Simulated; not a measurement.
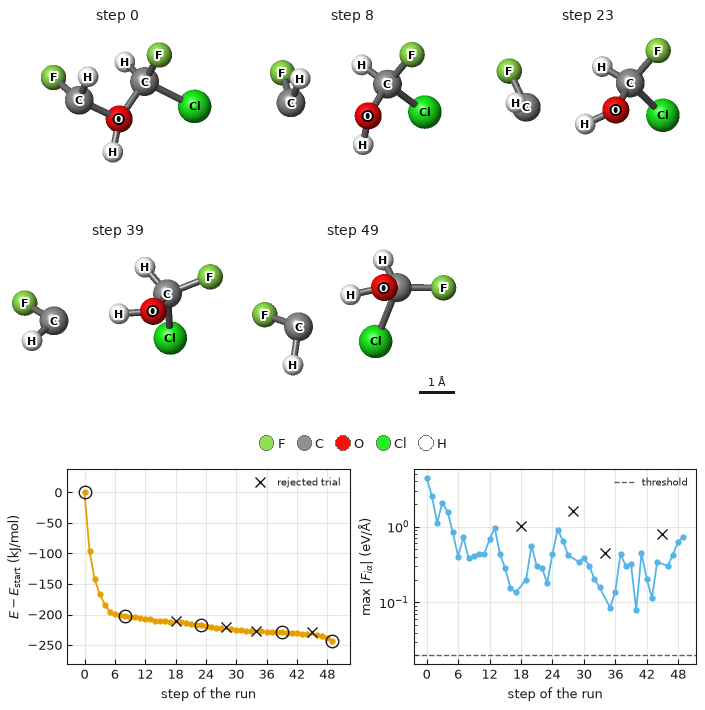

Frames of a relaxation of C₂H₃ClF₂O, marked on the history of the run. Style: ball-and-stick. Shown at a tilt.

The run was meant to prepare an end point of a later path (hydrogen shift) calculation, from a guessed geometry; whether the relaxed structure still is that end point isn't judged here.

The calculation used an electronic-structure code, UKS PBE0/6-31G*. (collinear spin; force threshold 0.02 eV/Å; at most 50 steps)

Question: Describe the path.

Answer: The relaxation stopped without meeting its thresholds, so the last structure isn't shown to be converged. It used up its limit of 50 steps. The atom that moves furthest after the best rigid fit is an H atom (2.46 Å). By element the largest moves are H 2.46 Å, O 1.84 Å, F 1.80 Å, Cl 1.67 Å, C 0.59 Å. Among the contacts that change: C–O 1.441 → 2.765 Å, C–C 2.270 → 3.201 Å, C–Cl 1.824 → 1.891 Å, C–O 1.391 → 1.327 Å. Bonds break: C–O (1.44 → 2.77 Å). Among the angles between lasting bonds that change: C–O–H 154.7° → 108.2°, O–C–H 111.0° → 116.6°, F–C–H 108.9° → 103.8°. Over 45 accepted moves (49 points after the start) the energy falls by 242.8 kJ/mol. The largest force component goes from 4.4 to 0.74 eV/Å. The line search rejected the trial steps at points 18, 28, 34, 45 of the run, counted from 0. From step 0 to 8: C and H atoms move most (0.69 Å), energy −202.2 kJ/mol. From step 8 to 23: an H atom moves most (0.85 Å), energy −15.5 kJ/mol. From step 23 to 39: F and H atoms move most (0.84 Å), energy −11.3 kJ/mol. From step 39 to 49: the Cl atom moves most (1.15 Å), energy −13.7 kJ/mol.

| step | E − E(0), kJ/mol | largest force component, eV/Å | note |
| --- | --- | --- | --- |
| 0 | 0.00 | 4.4376 |  |
| 1 | -96.66 | 2.5452 |  |
| 2 | -142.07 | 1.1348 |  |
| 3 | -166.25 | 2.0728 |  |
| 4 | -183.70 | 1.5689 |  |
| 5 | -196.03 | 0.8403 |  |
| 6 | -199.76 | 0.4040 |  |
| 7 | -200.80 | 0.7241 |  |
| 8 | -202.20 | 0.3881 |  |
| 9 | -203.73 | 0.4079 |  |
| 10 | -204.86 | 0.4357 |  |
| 12 | -206.97 | 0.6779 |  |
| 14 | -209.84 | 0.4334 |  |
| 16 | -210.95 | 0.1550 |  |
| 18 | -211.23 | 1.0205 | rejected |
| 20 | -213.57 | 0.5637 |  |
| 22 | -216.37 | 0.2873 |  |
| 24 | -219.32 | 0.4337 |  |
| 26 | -221.62 | 0.6526 |  |
| 28 | -220.08 | 1.6159 | rejected |
| 31 | -226.09 | 0.3056 |  |
| 33 | -227.09 | 0.1582 |  |
| 35 | -227.60 | 0.0855 |  |
| 37 | -228.29 | 0.4399 |  |
| 39 | -229.02 | 0.3175 |  |
| 41 | -230.19 | 0.4454 |  |
| 43 | -231.61 | 0.1148 |  |
| 45 | -229.43 | 0.7966 | rejected |
| 47 | -235.31 | 0.4284 |  |
| 49 | -242.76 | 0.7373 |  |

The PBE0/6-31G* relaxation behind this (9 atoms in its input) lasted 7.4 min of wall time on 2 threads of Arm Neoverse V1, with a peak memory of 0.32 GiB. The command was `dft run input.yaml --threads 2 --pin off --max-ram 3072MiB --backend cpu --events-out ev --progress --plain --runs-dir out`. The host was shared, and the program was a development build.
